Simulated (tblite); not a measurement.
# Geometry relaxation of C₃H₅NO₂Si₂

- system: C₃H₅NO₂Si₂
- method: GFN2-xTB geometry optimisation, gas phase (tblite 0.8.0)

It belongs to a series of runs on one base structure; here: H on C replaced by CN.

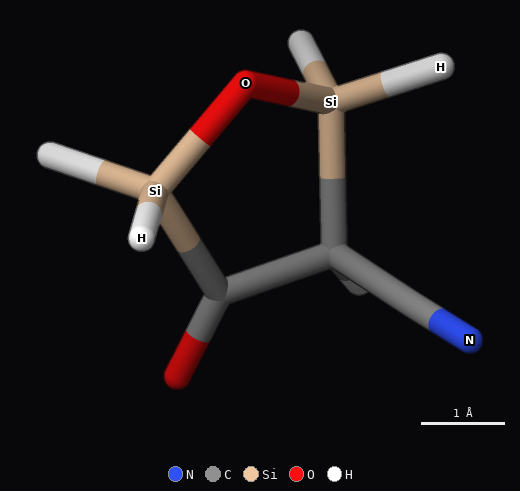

**Figure 1.** The structure as given in the input (stick view, seen at a tilt).

## The input
```
{"job": {"kind": "relax", "xc": "GFN2-xTB", "basis": "xTB"}, "charge": 0, "multiplicity": 1}
N      0.772000    -2.290900     1.844000
C      0.530800    -1.688300     0.868200
C      0.257500    -0.937500    -0.355200
Si     1.326600     0.567000    -0.474300
O      0.526200     1.653000     0.555200
Si    -1.125000     1.221900     0.357800
C     -1.163500    -0.464600    -0.366300
O     -2.143500    -1.066300    -0.754800
H      0.372100    -1.622400    -1.218300
H      1.573800     1.046400    -1.820600
H      2.613900     0.233400     0.138600
H     -1.825500     2.161300    -0.508200
H     -1.719600     1.187400     1.716200
```

The first line tells a small driver script what to run in tblite; the rest is the geometry in Å.

Machine: 1 CPU thread, shared host.

Launched with:
```bash
OMP_NUM_THREADS=1 python <driver script> task.json out
```

## The program's output
```
step      E/eV     max force
  0    -639.33185    3.454
  1    -639.46423    9.611
  2    -639.75756    2.493
  3    -639.84479    1.702
  4    -639.91064    0.847
  5    -639.97687    1.163
  6    -640.02841    0.514
  7    -640.03886    0.378
  8    -640.05138    0.342
  9    -640.05900    0.329
 10    -640.06878    0.348
 11    -640.07799    0.308
 12    -640.08598    0.257
 13    -640.09128    0.212
 14    -640.09558    0.181
 15    -640.09940    0.160
 16    -640.10201    0.124
 17    -640.10361    0.096
 18    -640.10508    0.118
 19    -640.10700    0.134
 20    -640.10914    0.131
 21    -640.11103    0.143
 22    -640.11254    0.155
 23    -640.11414    0.164
 24    -640.11645    0.164
 25    -640.11956    0.164
 26    -640.12268    0.144
 27    -640.12499    0.091
 28    -640.12636    0.097
 29    -640.12729    0.087
 30    -640.12836    0.098
 31    -640.12943    0.090
 32    -640.13034    0.087
 33    -640.13110    0.086
 34    -640.13184    0.076
 35    -640.13258    0.078
 36    -640.13319    0.060
 37    -640.13354    0.044
 38    -640.13374    0.039
 39    -640.13391    0.034
 40    -640.13410    0.038
 41    -640.13426    0.035
 42    -640.13437    0.040
 43    -640.13444    0.037
 44    -640.13451    0.027
 45    -640.13457    0.023
 46    -640.13461    0.018
 47    -640.13463    0.019
 48    -640.13465    0.021
 49    -640.13469    0.025
 50    -640.13474    0.024
 51    -640.13481    0.018
 52    -640.13485    0.018
 53    -640.13488    0.016
 54    -640.13491    0.016
 55    -640.13494    0.014
 56    -640.13496    0.012
 57    -640.13498    0.013
 58    -640.13501    0.013
 59    -640.13503    0.016
 60    -640.13507    0.014
 61    -640.13509    0.011
 62    -640.13511    0.011
 63    -640.13512    0.011
 64    -640.13514    0.011
 65    -640.13517    0.015
 66    -640.13520    0.015
 67    -640.13522    0.011
 68    -640.13524    0.013
 69    -640.13526    0.016
 70    -640.13531    0.018
 71    -640.13536    0.018
 72    -640.13541    0.014
 73    -640.13543    0.015
 74    -640.13544    0.015
 75    -640.13547    0.014
 76    -640.13551    0.015
 77    -640.13555    0.014
 78    -640.13558    0.011
 79    -640.13560    0.013
 80    -640.13562    0.016
 81    -640.13565    0.012
 82    -640.13566    0.007
```

## Trajectory as extended XYZ (Å, eV, eV/Å), 17 of the 83 frames kept, from step=0 to step=82
```
13
Properties=species:S:1:pos:R:3:forces:R:3 step=0 energy=-639.33185
N     0.7720   -2.2909    1.8440   -0.7560   1.8030  -2.8470
C     0.5308   -1.6883    0.8682    0.5170  -1.2250   1.8250
C     0.2575   -0.9375   -0.3552   -0.2160  -2.5060  -0.3130
Si    1.3266    0.5670   -0.4743    1.6610   1.5770   1.2140
O     0.5262    1.6530    0.5552   -1.1460  -1.8350  -1.7400
Si   -1.1250    1.2219    0.3578   -0.2170   2.7380   2.0490
C    -1.1635   -0.4646   -0.3663   -0.9620  -0.7980  -0.0690
O    -2.1435   -1.0663   -0.7548    0.8350   0.0010  -0.0260
H     0.3721   -1.6224   -1.2183    0.1920  -0.1260   0.4240
H     1.5738    1.0464   -1.8206   -0.3410   0.1210  -0.1590
H     2.6139    0.2334    0.1386   -0.1260   0.1840   0.1050
H    -1.8255    2.1613   -0.5082    0.2150   0.0370  -0.0880
H    -1.7196    1.1874    1.7162    0.3440   0.0290  -0.3750
13
Properties=species:S:1:pos:R:3:forces:R:3 step=5 energy=-639.97687
N     0.7591   -2.2590    1.8096    0.0900  -0.3030   0.5690
C     0.5290   -1.6988    0.8444   -0.1960   0.5570  -1.0020
C     0.2626   -0.9782   -0.3754    0.0190  -0.4720  -0.1580
Si    1.3884    0.5702   -0.4519    0.2250  -0.1660   0.0670
O     0.4591    1.5727    0.4625   -0.1020  -0.1800  -0.3680
Si   -1.1662    1.3055    0.4232   -0.2780  -0.0390   0.1690
C    -1.1826   -0.4569   -0.3296    0.4740   0.1060   0.0940
O    -2.1108   -1.0754   -0.7687   -0.2070  -0.1700  -0.1430
H     0.3898   -1.6718   -1.2207   -0.0760   0.0310   0.2480
H     1.5429    1.0571   -1.8184   -0.1370   0.0530   0.0250
H     2.6486    0.2489    0.1784    0.1000   0.2000   0.2560
H    -1.8140    2.1869   -0.5240    0.0260   0.2090  -0.0630
H    -1.7103    1.1994    1.7527    0.0620   0.1730   0.3070
13
Properties=species:S:1:pos:R:3:forces:R:3 step=10 energy=-640.06878
N     0.7444   -2.2404    1.7975   -0.0140   0.0370   0.0020
C     0.5291   -1.6936    0.8145   -0.0040  -0.1190   0.0850
C     0.2717   -1.0049   -0.4071    0.0380   0.0290  -0.0860
Si    1.4199    0.5368   -0.4495   -0.0290   0.0300  -0.0400
O     0.4270    1.5384    0.3814   -0.0730   0.0270   0.0550
Si   -1.2064    1.2865    0.4416    0.0760   0.0830   0.0220
C    -1.1579   -0.4725   -0.3417   -0.3310   0.0670   0.0860
O    -2.1024   -1.0797   -0.7801    0.1440  -0.0710  -0.0770
H     0.3725   -1.7119   -1.2257    0.0250  -0.1400  -0.1380
H     1.5153    1.0613   -1.8060    0.0560  -0.0510  -0.0440
H     2.6705    0.3046    0.2501   -0.0860   0.1230   0.1070
H    -1.8022    2.2245   -0.5138    0.0280  -0.0980   0.1950
H    -1.6859    1.2513    1.8211    0.1690   0.0830  -0.1660
13
Properties=species:S:1:pos:R:3:forces:R:3 step=15 energy=-640.09940
N     0.7321   -2.2270    1.7995   -0.0320   0.0480  -0.1040
C     0.5240   -1.7067    0.7998    0.0010  -0.0480   0.0700
C     0.2700   -1.0240   -0.4306   -0.0090   0.0380   0.0480
Si    1.4165    0.5281   -0.4560    0.0000  -0.0080  -0.0280
O     0.4210    1.5379    0.3607    0.0630  -0.0380   0.0050
Si   -1.1965    1.2719    0.4467    0.0070  -0.0330  -0.0310
C    -1.1738   -0.4884   -0.3464    0.0930  -0.0760  -0.0580
O    -2.0950   -1.1064   -0.8119   -0.0260   0.0590   0.0160
H     0.3584   -1.7441   -1.2498    0.0160   0.0810   0.0420
H     1.5264    1.0443   -1.8155    0.0650  -0.0720  -0.0240
H     2.6377    0.3804    0.3176   -0.0940   0.0280   0.0050
H    -1.8031    2.2274   -0.4582   -0.1220   0.0570  -0.0860
H    -1.6222    1.3070    1.8264    0.0380  -0.0370   0.1450
13
Properties=species:S:1:pos:R:3:forces:R:3 step=20 energy=-640.10914
N     0.7239   -2.2265    1.7979    0.0020  -0.0700   0.0800
C     0.5186   -1.7110    0.7972   -0.0130   0.0890  -0.0950
C     0.2717   -1.0224   -0.4309   -0.0410  -0.0350  -0.0140
Si    1.4137    0.5267   -0.4666   -0.0100   0.0010   0.0410
O     0.4226    1.5303    0.3565   -0.0780   0.0810  -0.0610
Si   -1.1983    1.2718    0.4475   -0.0450   0.0280   0.0310
C    -1.1695   -0.4908   -0.3553   -0.0270   0.0920   0.0610
O    -2.0959   -1.1012   -0.8208    0.0190   0.0080  -0.0170
H     0.3642   -1.7349   -1.2530    0.0220  -0.0050  -0.0090
H     1.5548    1.0112   -1.8325    0.0280  -0.0320  -0.0450
H     2.6044    0.4106    0.3450    0.0830  -0.0240   0.0410
H    -1.8360    2.2281   -0.4537    0.0080  -0.0900   0.0640
H    -1.5786    1.3085    1.8510    0.0510  -0.0430  -0.0770
13
Properties=species:S:1:pos:R:3:forces:R:3 step=26 energy=-640.12268
N     0.6998   -2.2383    1.7865    0.0010   0.0290  -0.0130
C     0.5080   -1.6996    0.7940   -0.0160  -0.1150   0.0860
C     0.2642   -1.0103   -0.4304    0.1160   0.0650   0.0060
Si    1.4171    0.5350   -0.4594    0.0510   0.0320  -0.0500
O     0.3984    1.5761    0.2847    0.0530  -0.0100  -0.1060
Si   -1.2082    1.2694    0.4577    0.0950   0.0460   0.0050
C    -1.1721   -0.4778   -0.3506   -0.0540  -0.0430  -0.0730
O    -2.0966   -1.0720   -0.8414   -0.0040  -0.0260  -0.0110
H     0.3758   -1.7171   -1.2556   -0.0410  -0.0020   0.0060
H     1.6165    0.9280   -1.8566   -0.0020   0.0000   0.1400
H     2.5888    0.4400    0.3986   -0.0890  -0.0050  -0.0640
H    -1.9052    2.1900   -0.4223   -0.0710   0.0430   0.0080
H    -1.4909    1.2769    1.8771   -0.0390  -0.0140   0.0660
13
Properties=species:S:1:pos:R:3:forces:R:3 step=31 energy=-640.12943
N     0.6862   -2.2438    1.7890   -0.0150   0.0000  -0.0160
C     0.4973   -1.7095    0.7936    0.0080   0.0040   0.0270
C     0.2699   -1.0055   -0.4277   -0.0560  -0.0410   0.0280
Si    1.4232    0.5352   -0.4614   -0.0380  -0.0250  -0.0010
O     0.3912    1.6056    0.2171   -0.0180   0.0070  -0.0110
Si   -1.2000    1.2761    0.4642   -0.0280  -0.0360  -0.0420
C    -1.1740   -0.4720   -0.3590    0.0700  -0.0200   0.0270
O    -2.0920   -1.0678   -0.8585    0.0290   0.0310   0.0180
H     0.3729   -1.7103   -1.2565    0.0010   0.0060   0.0100
H     1.6542    0.8906   -1.8524    0.0350   0.0600  -0.0570
H     2.5665    0.4612    0.4257    0.0270  -0.0230   0.0190
H    -1.9558    2.1782   -0.3885   -0.0240   0.0460   0.0410
H    -1.4439    1.2625    1.8966    0.0090  -0.0100  -0.0430
13
Properties=species:S:1:pos:R:3:forces:R:3 step=36 energy=-640.13319
N     0.6779   -2.2522    1.7970   -0.0070  -0.0210   0.0260
C     0.4943   -1.7162    0.8021    0.0220   0.0250  -0.0250
C     0.2712   -1.0110   -0.4189    0.0400   0.0210  -0.0180
Si    1.4230    0.5324   -0.4680    0.0330   0.0290  -0.0120
O     0.3829    1.6182    0.1758   -0.0100  -0.0140   0.0010
Si   -1.2014    1.2774    0.4543   -0.0090   0.0280   0.0130
C    -1.1644   -0.4713   -0.3563   -0.0590   0.0060  -0.0060
O    -2.0829   -1.0613   -0.8616   -0.0280  -0.0260  -0.0130
H     0.3701   -1.7096   -1.2528    0.0160  -0.0360   0.0230
H     1.6808    0.8980   -1.8557    0.0030  -0.0030   0.0160
H     2.5590    0.4564    0.4336   -0.0230  -0.0130  -0.0080
H    -1.9886    2.1911   -0.3566    0.0080   0.0120   0.0140
H    -1.4262    1.2487    1.8894    0.0170  -0.0070  -0.0120
13
Properties=species:S:1:pos:R:3:forces:R:3 step=41 energy=-640.13426
N     0.6697   -2.2555    1.7969    0.0070   0.0160  -0.0220
C     0.4975   -1.7132    0.8028   -0.0280   0.0100   0.0190
C     0.2729   -1.0089   -0.4194   -0.0130   0.0020   0.0020
Si    1.4246    0.5355   -0.4719   -0.0170  -0.0070  -0.0010
O     0.3764    1.6225    0.1563    0.0050   0.0090  -0.0010
Si   -1.2035    1.2791    0.4528    0.0020  -0.0220  -0.0100
C    -1.1688   -0.4715   -0.3599    0.0210  -0.0110  -0.0090
O    -2.0845   -1.0642   -0.8668    0.0060  -0.0040   0.0080
H     0.3742   -1.7168   -1.2457    0.0070   0.0020   0.0040
H     1.6966    0.8937   -1.8575    0.0030   0.0050   0.0010
H     2.5489    0.4586    0.4432   -0.0030  -0.0050  -0.0030
H    -2.0028    2.1978   -0.3384    0.0040   0.0160  -0.0040
H    -1.4057    1.2433    1.8900    0.0040  -0.0100   0.0160
13
Properties=species:S:1:pos:R:3:forces:R:3 step=46 energy=-640.13461
N     0.6711   -2.2536    1.7961   -0.0030   0.0120   0.0130
C     0.4930   -1.7079    0.8052    0.0040  -0.0030  -0.0060
C     0.2719   -1.0080   -0.4199   -0.0010   0.0000  -0.0020
Si    1.4225    0.5360   -0.4733    0.0030   0.0030   0.0000
O     0.3760    1.6234    0.1563   -0.0040  -0.0040  -0.0020
Si   -1.2043    1.2775    0.4510    0.0000   0.0040   0.0030
C    -1.1686   -0.4728   -0.3630   -0.0070   0.0040  -0.0010
O    -2.0846   -1.0690   -0.8653   -0.0030  -0.0020  -0.0030
H     0.3778   -1.7202   -1.2417   -0.0010   0.0040  -0.0040
H     1.6979    0.8990   -1.8568   -0.0020   0.0000  -0.0040
H     2.5473    0.4531    0.4404    0.0030  -0.0010   0.0050
H    -1.9994    2.2045   -0.3362    0.0080  -0.0030   0.0040
H    -1.4049    1.2385    1.8895    0.0030  -0.0110  -0.0050
13
Properties=species:S:1:pos:R:3:forces:R:3 step=51 energy=-640.13481
N     0.6679   -2.2442    1.8006   -0.0080   0.0120  -0.0110
C     0.4904   -1.7059    0.8053    0.0080   0.0100   0.0120
C     0.2709   -1.0072   -0.4210    0.0040  -0.0030  -0.0020
Si    1.4232    0.5369   -0.4741   -0.0030  -0.0160   0.0000
O     0.3730    1.6250    0.1473    0.0120   0.0030   0.0040
Si   -1.2042    1.2758    0.4513    0.0020  -0.0090  -0.0050
C    -1.1706   -0.4730   -0.3659    0.0080  -0.0070   0.0010
O    -2.0857   -1.0710   -0.8678    0.0020   0.0080   0.0000
H     0.3791   -1.7191   -1.2427   -0.0040  -0.0010  -0.0050
H     1.7023    0.8964   -1.8583   -0.0010  -0.0010   0.0080
H     2.5438    0.4529    0.4459   -0.0080   0.0030  -0.0080
H    -1.9997    2.2068   -0.3286   -0.0100   0.0080  -0.0030
H    -1.3947    1.2272    1.8903   -0.0040  -0.0060   0.0080
13
Properties=species:S:1:pos:R:3:forces:R:3 step=56 energy=-640.13496
N     0.6660   -2.2336    1.8047    0.0000   0.0050   0.0030
C     0.4910   -1.7006    0.8063   -0.0050  -0.0040  -0.0050
C     0.2707   -1.0082   -0.4232   -0.0010   0.0010  -0.0030
Si    1.4225    0.5348   -0.4750    0.0010   0.0100  -0.0010
O     0.3748    1.6231    0.1502   -0.0030  -0.0040   0.0030
Si   -1.2035    1.2742    0.4508    0.0020   0.0020   0.0030
C    -1.1706   -0.4743   -0.3674    0.0030   0.0060  -0.0050
O    -2.0863   -1.0723   -0.8681    0.0020   0.0030  -0.0030
H     0.3788   -1.7201   -1.2448   -0.0020  -0.0100   0.0070
H     1.7003    0.8989   -1.8575    0.0020  -0.0020  -0.0060
H     2.5428    0.4501    0.4439    0.0080  -0.0010   0.0010
H    -1.9956    2.2108   -0.3275   -0.0020  -0.0080   0.0080
H    -1.3954    1.2178    1.8899   -0.0040   0.0000  -0.0030
13
Properties=species:S:1:pos:R:3:forces:R:3 step=62 energy=-640.13511
N     0.6622   -2.2202    1.8093   -0.0010  -0.0040   0.0050
C     0.4888   -1.6953    0.8064    0.0000   0.0070   0.0050
C     0.2712   -1.0084   -0.4266   -0.0030  -0.0010   0.0030
Si    1.4235    0.5351   -0.4768    0.0020  -0.0050  -0.0020
O     0.3759    1.6221    0.1512    0.0020  -0.0030  -0.0020
Si   -1.2022    1.2721    0.4520    0.0010   0.0000   0.0030
C    -1.1691   -0.4729   -0.3716   -0.0070  -0.0030   0.0000
O    -2.0855   -1.0703   -0.8717   -0.0020   0.0000  -0.0110
H     0.3775   -1.7259   -1.2436    0.0060   0.0050  -0.0020
H     1.7022    0.8979   -1.8596   -0.0010   0.0030  -0.0020
H     2.5434    0.4484    0.4429    0.0040   0.0000  -0.0040
H    -1.9972    2.2107   -0.3201   -0.0010  -0.0020   0.0020
H    -1.3950    1.2072    1.8904   -0.0010   0.0030   0.0040
13
Properties=species:S:1:pos:R:3:forces:R:3 step=67 energy=-640.13522
N     0.6597   -2.2110    1.8145   -0.0030   0.0030   0.0000
C     0.4869   -1.6894    0.8097    0.0010  -0.0070   0.0000
C     0.2704   -1.0088   -0.4271    0.0020  -0.0010   0.0010
Si    1.4249    0.5333   -0.4795   -0.0090   0.0050   0.0030
O     0.3779    1.6180    0.1543   -0.0070   0.0010   0.0010
Si   -1.2009    1.2695    0.4543   -0.0030  -0.0010   0.0000
C    -1.1701   -0.4730   -0.3752    0.0050  -0.0010   0.0000
O    -2.0856   -1.0681   -0.8797    0.0070   0.0050  -0.0060
H     0.3794   -1.7282   -1.2418    0.0010  -0.0020   0.0020
H     1.7010    0.9006   -1.8621   -0.0050  -0.0030   0.0060
H     2.5474    0.4459    0.4375   -0.0020  -0.0010  -0.0080
H    -1.9969    2.2099   -0.3148    0.0040   0.0010  -0.0010
H    -1.3984    1.2018    1.8921    0.0080   0.0010   0.0000
13
Properties=species:S:1:pos:R:3:forces:R:3 step=72 energy=-640.13541
N     0.6510   -2.1948    1.8251   -0.0010  -0.0040   0.0010
C     0.4829   -1.6828    0.8146    0.0010  -0.0020   0.0040
C     0.2703   -1.0106   -0.4273    0.0060  -0.0010   0.0040
Si    1.4226    0.5330   -0.4819    0.0080  -0.0040  -0.0010
O     0.3749    1.6163    0.1514    0.0090   0.0100   0.0040
Si   -1.2015    1.2637    0.4593   -0.0030  -0.0020  -0.0020
C    -1.1689   -0.4733   -0.3818   -0.0020   0.0000  -0.0040
O    -2.0812   -1.0603   -0.9014    0.0010   0.0000  -0.0040
H     0.3837   -1.7334   -1.2385   -0.0030  -0.0010   0.0040
H     1.7014    0.8964   -1.8643   -0.0120   0.0040  -0.0070
H     2.5495    0.4460    0.4295   -0.0040   0.0000   0.0040
H    -2.0009    2.2080   -0.3005   -0.0040   0.0060  -0.0070
H    -1.3882    1.1923    1.8980    0.0030  -0.0050   0.0050
13
Properties=species:S:1:pos:R:3:forces:R:3 step=77 energy=-640.13555
N     0.6486   -2.1876    1.8325    0.0000  -0.0040  -0.0040
C     0.4825   -1.6798    0.8195   -0.0030   0.0060   0.0010
C     0.2712   -1.0124   -0.4253   -0.0050   0.0030   0.0000
Si    1.4219    0.5329   -0.4835   -0.0050   0.0030  -0.0010
O     0.3781    1.6134    0.1622   -0.0050  -0.0120  -0.0050
Si   -1.2014    1.2617    0.4609    0.0090   0.0050  -0.0020
C    -1.1677   -0.4733   -0.3861    0.0030   0.0040   0.0020
O    -2.0776   -1.0565   -0.9145    0.0070   0.0060   0.0020
H     0.3853   -1.7380   -1.2338    0.0010   0.0000   0.0040
H     1.6878    0.9028   -1.8673   -0.0090  -0.0030   0.0030
H     2.5549    0.4406    0.4191    0.0000   0.0040   0.0060
H    -1.9962    2.2096   -0.3011    0.0060  -0.0080   0.0060
H    -1.3918    1.1871    1.8997    0.0020  -0.0040  -0.0110
13
Properties=species:S:1:pos:R:3:forces:R:3 step=82 energy=-640.13566
N     0.6420   -2.1799    1.8392    0.0010  -0.0020   0.0020
C     0.4791   -1.6743    0.8246   -0.0010  -0.0010  -0.0010
C     0.2716   -1.0127   -0.4237    0.0020  -0.0010   0.0010
Si    1.4215    0.5327   -0.4856    0.0020  -0.0040   0.0000
O     0.3776    1.6135    0.1583    0.0030   0.0030   0.0000
Si   -1.1996    1.2590    0.4629   -0.0020  -0.0020   0.0000
C    -1.1656   -0.4716   -0.3915   -0.0010   0.0000   0.0000
O    -2.0725   -1.0493   -0.9308   -0.0040   0.0020   0.0000
H     0.3875   -1.7420   -1.2285    0.0030  -0.0010   0.0010
H     1.6813    0.8995   -1.8711    0.0000   0.0000   0.0000
H     2.5543    0.4420    0.4179   -0.0030   0.0050  -0.0030
H    -1.9999    2.2076   -0.2910    0.0000   0.0040  -0.0010
H    -1.3815    1.1759    1.9017   -0.0020  -0.0020   0.0020
```

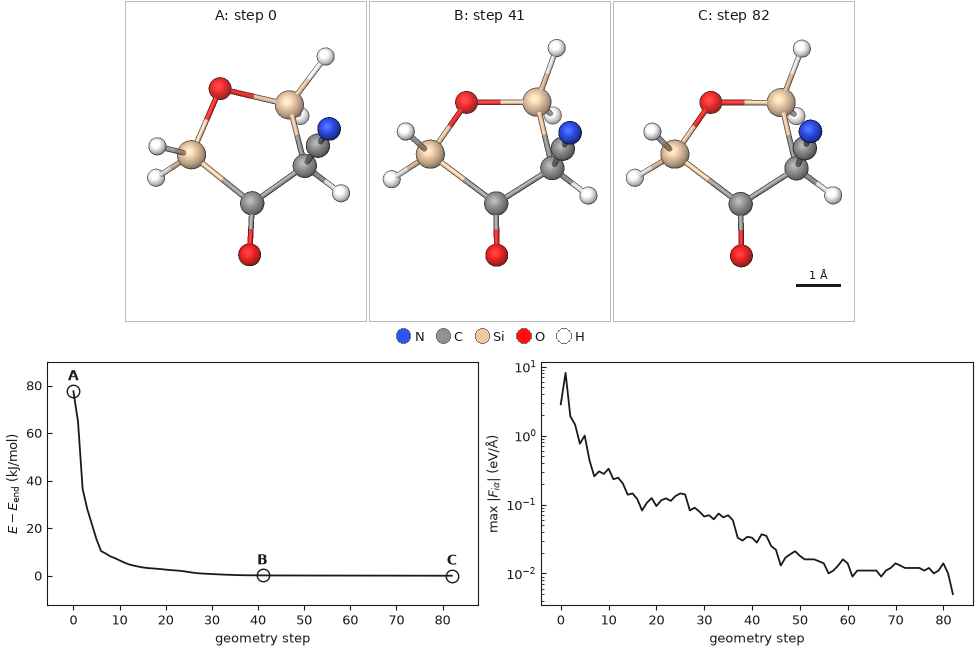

**Figure 2.** Frames of the relaxation (ball-and-stick view, seen at a tilt) above the curves, on which the letters mark them (steps are counted from 0).

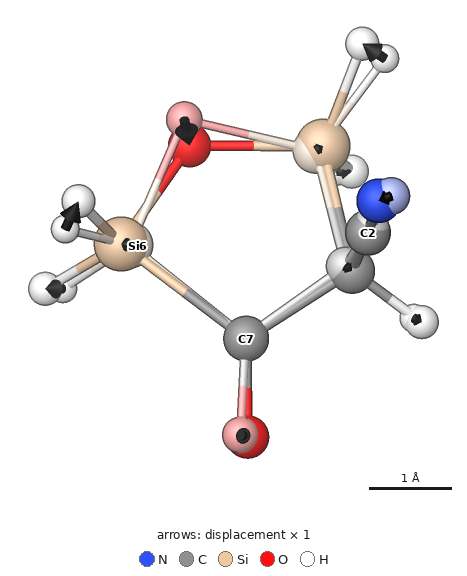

**Figure 3.** Start (faint) and end (solid) with the displacements as black arrows, at true length (ball-and-stick view, seen at a tilt). The two geometries are laid on each other by the best rigid fit. After 82 geometry steps the energy has fallen by 77.6 kJ/mol. The largest force component goes from 2.8 to 0.005 eV/Å. The largest move after the best rigid fit is that of O5, 0.42 Å. Largest moves by element: O 0.42 Å, H 0.39 Å, N 0.17 Å, Si 0.14 Å, C 0.10 Å. Among the contacts that change: Si6–C7 1.836 → 1.930 Å, C3–Si4 1.850 → 1.927 Å, O5–Si6 1.718 → 1.645 Å, Si4–O5 1.697 → 1.635 Å. Among the angles that change: Si4–O5–Si6 102.9° → 122.9°, O5–Si6–C7 107.2° → 95.4°, H10–Si4–H11 108.3° → 117.9°. (Atoms are counted from 1 in the order of the input.)

## Key numbers

| quantity | value |
| --- | --- |
| outcome | converged |
| total energy | −640.1357 eV |
| wall time | 0.59 s |
| peak memory | 0.18 GiB |

Hardware: one thread of Arm Neoverse V1. The machine was shared with other jobs.
